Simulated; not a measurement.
Nudged elastic band, with input and output: SiNH4F

- system: SiNH4F
- method: RKS PBE/def2-SVP

It belongs to a series of runs on one base structure; here: band between the two ends. Figures and captions count atoms from 1; the log counts them from 0 in places.

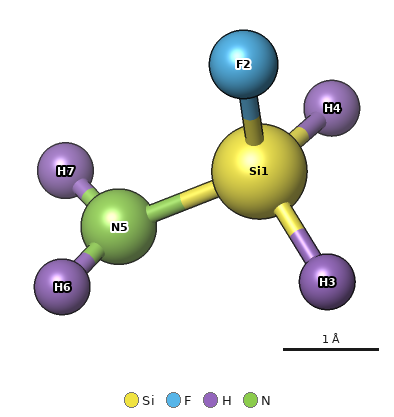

Fig. 1: The input geometry (ball-and-stick view, seen at a tilt; atoms are numbered from 1 in the order of the input). Bond lengths as drawn: F–Si 1.65 Å, H–N 1.02 Å, H–Si 1.50 Å and N–Si 1.72 Å.

Input
```yaml
crystal:
  periodic: [false, false, false]
  atoms:
    - { symbol: Si, position_ang: [0.203072, -0.067409, 0.067201] }
    - { symbol: F, position_ang: [-0.143021, 0.221144, 1.651837] }
    - { symbol: H, position_ang: [1.66801, -0.374058, 0.008038] }
    - { symbol: H, position_ang: [-0.193785, 1.168287, -0.680412] }
    - { symbol: "N", position_ang: [-0.642534, -1.397031, -0.627307] }
    - { symbol: H, position_ang: [-0.39313, -2.357599, -0.380918] }
    - { symbol: H, position_ang: [-1.639111, -1.322834, -0.843939] }
basis:
  gaussian: { orbitals: def2-SVP }
hamiltonian:
  xc: pbe
neb:
  order_check: false
  images: 9
  f_tol: 0.05
  max_iterations: 60
  final_atoms:
    - { symbol: Si, position_ang: [0.33700966, -0.18881724, -0.6549471] }
    - { symbol: F, position_ang: [0.95098035, 0.28625113, 1.91916941] }
    - { symbol: H, position_ang: [1.49049102, -0.00051786, 1.18034604] }
    - { symbol: H, position_ang: [-0.65023357, 0.97871189, -0.82901913] }
    - { symbol: "N", position_ang: [-0.83925012, -1.44648445, -0.79210907] }
    - { symbol: H, position_ang: [-1.84910927, -1.32455746, -0.90885118] }
    - { symbol: H, position_ang: [-0.58038708, -2.43408601, -0.72008899] }
  initial_path:
    images:
      - { positions_ang: [[0.203072, -0.067409, 0.067201], [-0.143021, 0.221144, 1.651837], [1.66801, -0.374058, 0.008038], [-0.193785, 1.168287, -0.680412], [-0.642534, -1.397031, -0.627307], [-0.39313, -2.357599, -0.380918], [-1.639111, -1.322834, -0.843939]] }
      - { positions_ang: [[0.16315026, -0.05386257, 0.0523979], [0.07069109, 0.18180291, 1.62689817], [1.65464852, -0.30208468, 0.09512635], [-0.2828186, 1.17236214, -0.65594788], [-0.68314638, -1.41507185, -0.6255097], [-0.59940572, -2.30157473, -0.29570685], [-1.46361816, -1.41107123, -1.00275798]] }
      - { positions_ang: [[0.12322851, -0.04031613, 0.03759479], [0.28440317, 0.14246183, 1.60195934], [1.64128704, -0.23011135, 0.18221469], [-0.37185221, 1.17643727, -0.63148375], [-0.72375875, -1.4331127, -0.62371241], [-0.80568144, -2.24555046, -0.21049569], [-1.28812532, -1.49930846, -1.16157697]] }
      - { positions_ang: [[0.08330677, -0.0267697, 0.02279169], [0.49811526, 0.10312074, 1.57702051], [1.62792555, -0.15813803, 0.26930304], [-0.46088581, 1.18051241, -0.60701963], [-0.76437113, -1.45115354, -0.62191511], [-1.01195716, -2.18952619, -0.12528454], [-1.11263247, -1.58754569, -1.32039595]] }
      - { positions_ang: [[0.04338502, -0.01322327, 0.00798858], [0.71182734, 0.06377965, 1.55208168], [1.61456407, -0.0861647, 0.35639139], [-0.54991942, 1.18458755, -0.58255551], [-0.80498351, -1.46919439, -0.62011782], [-1.21823288, -2.13350192, -0.04007339], [-0.93713963, -1.67578292, -1.47921493]] }
      - { positions_ang: [[0.00346328, 0.00032317, -0.00681452], [0.92553943, 0.02443856, 1.52714285], [1.60120259, -0.01419138, 0.44347973], [-0.63895302, 1.18866268, -0.55809139], [-0.84559588, -1.48723524, -0.61832052], [-1.4245086, -2.07747765, 0.04513777], [-0.76164679, -1.76402015, -1.63803392]] }
      - { positions_ang: [[0.07017256, -0.03750491, -0.13644104], [0.93062761, 0.07680108, 1.60554816], [1.57906028, -0.01145667, 0.59085299], [-0.64120913, 1.14667253, -0.61227694], [-0.84432673, -1.47908508, -0.65307823], [-1.50942873, -1.92689361, -0.14566002], [-0.72539485, -1.89803332, -1.45444493]] }
      - { positions_ang: [[0.13688183, -0.07533299, -0.26606755], [0.9357158, 0.12916359, 1.68395348], [1.55691796, -0.00872197, 0.73822626], [-0.64346524, 1.10468237, -0.66646248], [-0.84305758, -1.47093492, -0.68783594], [-1.59434887, -1.77630958, -0.33645781], [-0.6891429, -2.03204649, -1.27085595]] }
      - { positions_ang: [[0.20359111, -0.11316108, -0.39569407], [0.94080398, 0.1815261, 1.76235879], [1.53477565, -0.00598727, 0.88559952], [-0.64572135, 1.06269221, -0.72064803], [-0.84178843, -1.46278477, -0.72259365], [-1.679269, -1.62572554, -0.5272556], [-0.65289096, -2.16605966, -1.08726696]] }
      - { positions_ang: [[0.27030039, -0.15098916, -0.52532058], [0.94589217, 0.23388862, 1.8407641], [1.51263334, -0.00325257, 1.03297278], [-0.64797746, 1.02070205, -0.77483358], [-0.84051927, -1.45463461, -0.75735136], [-1.76418914, -1.4751415, -0.71805339], [-0.61663902, -2.30007283, -0.90367797]] }
      - { positions_ang: [[0.33700966, -0.18881724, -0.6549471], [0.95098035, 0.28625113, 1.91916941], [1.49049102, -0.00051786, 1.18034604], [-0.65023357, 0.97871189, -0.82901913], [-0.83925012, -1.44648445, -0.79210907], [-1.84910927, -1.32455746, -0.90885118], [-0.58038708, -2.43408601, -0.72008899]] }
```

Launched with:
```bash
dft run input.yaml --threads 1 --pin off --max-ram 2048MiB --backend cpu --events-out ev --progress --plain --runs-dir out
```

Log
```
Engine: dft, x86_64-unknown-linux-gnu
Functional definition: PBE
  parameter kappa = 0.804
  parameter beta = 0.06672455060314922
  exchange = pbe_x(kappa = kappa, mu = beta*pi^2/3)
  correlation = pbe_c(beta = beta)
748 factors; their error is unknown
mean field evaluation 1: about -12129.5584 eV, gradient 6.4e1 eV
mean field evaluation 2: about -12103.6399 eV, gradient 1.2e2 eV
mean field evaluation 4: about -12137.2363 eV, gradient 1.0e1 eV
mean field evaluation 8: about -12137.3528 eV, gradient 1.6e-1 eV
mean field -12137.35288589 eV, -446.0394915630 hartree, gradient 3.8e-5 eV, S^2 0.000000; 0 other end points of the search recorded, 0 dependent functions left out
the calculation of the forces begins
reference -12137.35291586 eV, -446.0394926644 hartree; 17, 17 occupied and 49, 49 virtual orbitals, 748 factors
748 factors; their error is unknown
mean field evaluation 16: about -12126.0800 eV, gradient 6.6e1 eV
mean field evaluation 32: about -12134.6544 eV, gradient 4.3e-5 eV
mean field -12134.65439692 eV, -445.9403239228 hartree, gradient 4.3e-5 eV, S^2 0.000000; 0 other end points of the search recorded, 0 dependent functions left out
[... from here on the field's lines of each further geometry are left out, up to the last ...]
NEB iter   1: max|band force component| = 1.971e1 eV/Å  barrier→ = 5.9066 eV  barrier← = 3.2081 eV  Δτ_max = 0.2000 Å  (279 SCF iters)
NEB iter   2: max|band force component| = 2.630e0 eV/Å  barrier→ = 3.5272 eV  barrier← = 0.8287 eV  Δτ_max = 0.2000 Å  (291 SCF iters)
NEB iter   3: max|band force component| = 1.788e0 eV/Å  barrier→ = 3.3211 eV  barrier← = 0.6226 eV  Δτ_max = 0.2000 Å  (258 SCF iters)
NEB iter   4: max|band force component| = 1.756e0 eV/Å  barrier→ = 3.3036 eV  barrier← = 0.6051 eV  Δτ_max = 0.2000 Å  (255 SCF iters)
NEB iter   5: max|band force component| = 4.120e0 eV/Å  barrier→ = 3.0514 eV  barrier← = 0.3529 eV  Δτ_max = 0.0979 Å  (254 SCF iters)
NEB iter   6: max|band force component| = 1.290e0 eV/Å  barrier→ = 3.0449 eV  barrier← = 0.3464 eV  Δτ_max = 0.1984 Å  (239 SCF iters)
NEB iter   7: max|band force component| = 5.386e-1 eV/Å  barrier→ = 3.0077 eV  barrier← = 0.3092 eV  CI = image 8  Δτ_max = 0.1974 Å  (249 SCF iters)
NEB iter   8: max|band force component| = 6.206e-1 eV/Å  barrier→ = 2.9504 eV  barrier← = 0.2519 eV  CI = image 8  Δτ_max = 0.0987 Å  (242 SCF iters)
NEB iter   9: max|band force component| = 4.429e-1 eV/Å  barrier→ = 2.9424 eV  barrier← = 0.2439 eV  CI = image 8  Δτ_max = 0.1000 Å  (244 SCF iters)
NEB iter  10: max|band force component| = 5.037e-1 eV/Å  barrier→ = 2.9719 eV  barrier← = 0.2734 eV  CI = image 8  Δτ_max = 0.1020 Å  (237 SCF iters)
NEB iter  11: max|band force component| = 2.845e-1 eV/Å  barrier→ = 3.0428 eV  barrier← = 0.3443 eV  CI = image 8  Δτ_max = 0.0496 Å  (245 SCF iters)
NEB iter  12: max|band force component| = 2.494e-1 eV/Å  barrier→ = 3.0409 eV  barrier← = 0.3424 eV  CI = image 8  Δτ_max = 0.0251 Å  (230 SCF iters)
NEB iter  13: max|band force component| = 1.968e-1 eV/Å  barrier→ = 3.0340 eV  barrier← = 0.3355 eV  CI = image 8  Δτ_max = 0.0364 Å  (235 SCF iters)
NEB iter  14: max|band force component| = 1.381e-1 eV/Å  barrier→ = 3.0290 eV  barrier← = 0.3305 eV  CI = image 8  Δτ_max = 0.0191 Å  (234 SCF iters)
NEB iter  15: max|band force component| = 6.792e-2 eV/Å  barrier→ = 3.0281 eV  barrier← = 0.3296 eV  CI = image 8  Δτ_max = 0.0066 Å  (227 SCF iters)
the calculation of the forces begins
reference -12134.60131018 eV, -445.9383730208 hartree; 17, 17 occupied and 49, 49 virtual orbitals, 748 factors
748 factors; their error is unknown
mean field evaluation 1280: about -12086.0970 eV, gradient 1.3e2 eV
mean field -12134.32514606 eV, -445.9282241768 hartree, gradient 1.1e-5 eV, S^2 0.000000; 1 other end points of the search recorded, 0 dependent functions left out
the calculation of the forces begins
reference -12134.32517567 eV, -445.9282252649 hartree; 17, 17 occupied and 49, 49 virtual orbitals, 748 factors
NEB iter  16: max|band force component| = 3.696e-2 eV/Å  barrier→ = 3.0277 eV  barrier← = 0.3293 eV  CI = image 8  Δτ_max = 0.0000 Å  (436 SCF iters)
```

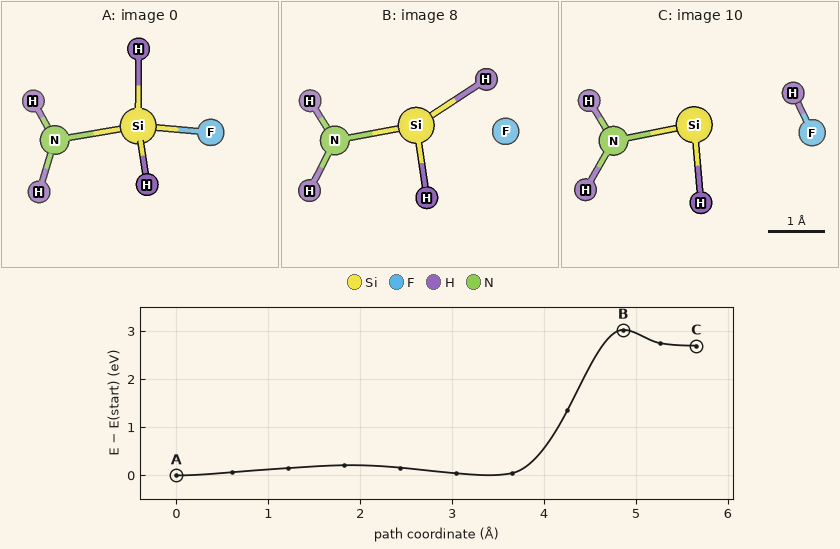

Fig. 2: Images of the last band (counted from 0; ball-and-stick, seen at a tilt) above the energy along the path; the line is a cubic interpolation that uses the forces. The highest image is number 8, 3.028 eV above the start and 0.329 eV above the end (the climbing image); the end lies 2.698 eV above the start. The path is 5.66 Å long. The band converged in 16 iterations.

```
Total energy: -12134.32517567 eV, -445.9282252649 hartree
Atom 0 at     0.258708    -0.064403    -0.414526 Å, force     0.012787     0.000898    -0.018641 eV/Å
Atom 1 at     0.796438     0.063636     1.579432 Å, force     0.014083    -0.001250    -0.020689 eV/Å
Atom 2 at     1.523925    -0.085139     0.639995 Å, force    -0.011224     0.002387     0.029488 eV/Å
Atom 3 at    -0.711774     1.097454    -0.468501 Å, force    -0.006942    -0.002939     0.008370 eV/Å
Atom 4 at    -0.778552    -1.406964    -0.694782 Å, force    -0.017213    -0.013441    -0.003430 eV/Å
Atom 5 at    -1.800583    -1.369559    -0.683402 Å, force    -0.008896     0.015034     0.000358 eV/Å
Atom 6 at    -0.428661    -2.364525    -0.763716 Å, force     0.017406    -0.000689     0.004544 eV/Å
Dipole moment:    -0.266926    -0.334099    -0.285825 e Å
this run last wrote the band of iteration 16 to [file]
```

The last band as extended XYZ (Å, eV, eV/Å)
```
7
Properties=species:S:1:pos:R:3:forces:R:3 image=0 energy=-12137.35289
Si    0.2031   -0.0674    0.0672    0.0105   0.0122   0.0046
F    -0.1430    0.2211    1.6518   -0.0002   0.0030   0.0045
H     1.6680   -0.3741    0.0080   -0.0058   0.0007  -0.0019
H    -0.1938    1.1683   -0.6804    0.0019  -0.0041   0.0013
N    -0.6425   -1.3970   -0.6273   -0.0063  -0.0102  -0.0061
H    -0.3931   -2.3576   -0.3809    0.0000  -0.0006  -0.0015
H    -1.6391   -1.3228   -0.8439    0.0000  -0.0010  -0.0009
7
Properties=species:S:1:pos:R:3:forces:R:3 image=1 energy=-12137.28637
Si    0.2084   -0.0728    0.0808    0.0083  -0.0033   0.0038
F    -0.0038    0.1297    1.6986   -0.0253   0.0376  -0.0013
H     1.6901   -0.2489   -0.0753    0.0112  -0.0112   0.0436
H    -0.2932    1.1408   -0.6435    0.0090  -0.0218  -0.0303
N    -0.6944   -1.4081   -0.5114    0.0496  -0.0184  -0.0240
H    -0.6201   -2.3565   -0.1429    0.0510  -0.0312  -0.0543
H    -1.4276   -1.3137   -1.2118   -0.1038   0.0483   0.0626
7
Properties=species:S:1:pos:R:3:forces:R:3 image=2 energy=-12137.20066
Si    0.1809   -0.0615    0.0695    0.0027  -0.0045   0.0057
F     0.0540    0.0178    1.7016   -0.0103   0.0274   0.0050
H     1.6558   -0.2203   -0.1953    0.0094  -0.0094   0.0364
H    -0.3076    1.2110   -0.5598    0.0064  -0.0203  -0.0375
N    -0.8607   -1.3461   -0.4364    0.0019  -0.0092   0.0148
H    -0.8010   -2.2471    0.0444    0.0597  -0.0389  -0.0275
H    -1.0619   -1.4834   -1.4295   -0.0699   0.0547   0.0031
7
Properties=species:S:1:pos:R:3:forces:R:3 image=3 energy=-12137.14084
Si    0.1638   -0.0444    0.0461   -0.0012  -0.0024  -0.0004
F     0.0689   -0.0961    1.6821   -0.0042   0.0043   0.0001
H     1.6183   -0.1791   -0.3299    0.0025  -0.0017   0.0084
H    -0.3272    1.3018   -0.4035    0.0034  -0.0026  -0.0085
N    -0.8633   -1.3240   -0.5154   -0.0005   0.0000   0.0054
H    -1.0770   -2.0622    0.1609    0.0155  -0.0100  -0.0018
H    -0.7241   -1.7255   -1.4458   -0.0155   0.0122  -0.0032
7
Properties=species:S:1:pos:R:3:forces:R:3 image=4 energy=-12137.19021
Si    0.1571   -0.0363    0.0610   -0.0015   0.0005   0.0021
F     0.1680   -0.1355    1.7002    0.0336  -0.0089   0.0048
H     1.5602   -0.1127   -0.4752   -0.0162   0.0141  -0.0473
H    -0.4233    1.3161   -0.2385   -0.0229   0.0044   0.0460
N    -0.7584   -1.3628   -0.5512    0.0344  -0.0031  -0.0145
H    -1.4049   -1.8818    0.0437   -0.1049   0.0569  -0.0281
H    -0.4391   -1.9163   -1.3455    0.0775  -0.0638   0.0368
7
Properties=species:S:1:pos:R:3:forces:R:3 image=5 energy=-12137.30744
Si    0.1529   -0.0402    0.0806   -0.0048  -0.0013   0.0039
F     0.3422   -0.1929    1.7086    0.0484  -0.0094   0.0002
H     1.5038   -0.0520   -0.5698   -0.0141   0.0112  -0.0264
H    -0.5527    1.2702   -0.0944   -0.0324  -0.0129   0.0319
N    -0.7341   -1.3434   -0.6145    0.0143   0.0061  -0.0156
H    -1.6118   -1.6795   -0.2132   -0.0594   0.0613  -0.0664
H    -0.2408   -2.0917   -1.1028    0.0480  -0.0550   0.0724
7
Properties=species:S:1:pos:R:3:forces:R:3 image=6 energy=-12137.30803
Si    0.1844   -0.0619    0.0804    0.0049  -0.0164   0.1563
F     0.4662   -0.1554    1.7005   -0.2617  -0.0809   0.1374
H     1.5937    0.0076   -0.4106   -0.0677  -0.0028  -0.4016
H    -0.6927    1.1332   -0.1496    0.1302   0.0529   0.0309
N    -0.6872   -1.3623   -0.6411    0.0731   0.0002   0.0201
H    -1.7063   -1.4019   -0.5582    0.0507   0.0345  -0.0211
H    -0.2986   -2.2887   -0.8269    0.0704   0.0126   0.0781
7
Properties=species:S:1:pos:R:3:forces:R:3 image=7 energy=-12135.99819
Si    0.1987   -0.0546   -0.0823   -0.0223  -0.1730   2.1224
F     0.6393   -0.0100    1.5867   -1.7880  -0.0865   0.3915
H     1.6727   -0.0599    0.1271    0.7062  -0.0705  -2.5009
H    -0.7504    1.0963   -0.3222    0.4110   0.0603  -0.0973
N    -0.7414   -1.3838   -0.6802    0.3230   0.0898   0.0544
H    -1.7670   -1.3854   -0.6029    0.2601   0.1794  -0.1051
H    -0.3923   -2.3321   -0.8317    0.1100   0.0005   0.1350
7
Properties=species:S:1:pos:R:3:forces:R:3 image=8 energy=-12134.32515
Si    0.2587   -0.0644   -0.4145    0.0128   0.0009  -0.0186
F     0.7964    0.0636    1.5794    0.0141  -0.0013  -0.0207
H     1.5239   -0.0851    0.6400   -0.0112   0.0024   0.0295
H    -0.7118    1.0975   -0.4685   -0.0069  -0.0029   0.0084
N    -0.7786   -1.4070   -0.6948   -0.0172  -0.0134  -0.0034
H    -1.8006   -1.3696   -0.6834   -0.0089   0.0150   0.0004
H    -0.4287   -2.3645   -0.7637    0.0174  -0.0007   0.0045
7
Properties=species:S:1:pos:R:3:forces:R:3 image=9 energy=-12134.60128
Si    0.3221   -0.1075   -0.6387    0.0255  -0.0067  -0.2509
F     0.8390    0.1411    1.7057    0.1514   0.0207   0.1321
H     1.4654   -0.0698    0.9812    0.0104   0.0362   0.2194
H    -0.6750    1.0566   -0.6541   -0.0848  -0.0505  -0.0450
N    -0.7983   -1.4149   -0.7343   -0.0168   0.0016  -0.0380
H    -1.8187   -1.3493   -0.7490   -0.0503  -0.0019   0.0281
H    -0.4750   -2.3857   -0.7162   -0.0354   0.0007  -0.0458
7
Properties=species:S:1:pos:R:3:forces:R:3 image=10 energy=-12134.65440
Si    0.3370   -0.1888   -0.6549   -0.0100   0.0070  -0.0023
F     0.9510    0.2863    1.9192   -0.0004   0.0007   0.0059
H     1.4905   -0.0005    1.1803    0.0019  -0.0012  -0.0028
H    -0.6502    0.9787   -0.8290    0.0025  -0.0061  -0.0017
N    -0.8393   -1.4465   -0.7921    0.0276   0.0203   0.0027
H    -1.8491   -1.3246   -0.9089   -0.0094  -0.0047  -0.0006
H    -0.5804   -2.4341   -0.7201   -0.0121  -0.0161  -0.0011
```

Summary

```json
{"quantity": "outcome", "value": "converged"}
{"quantity": "highest image above the start", "value": "3.028 eV"}
{"quantity": "highest image above the end", "value": "0.329 eV"}
{"quantity": "hardware", "value": "1 thread of AMD EPYC (Zen 5), 64 GiB of memory available, shared host"}
{"quantity": "wall time", "value": "78 s"}
{"quantity": "peak memory", "value": "0.13 GiB"}
```

Remarks

Whether the highest image is a saddle point, and of what order, was not checked.
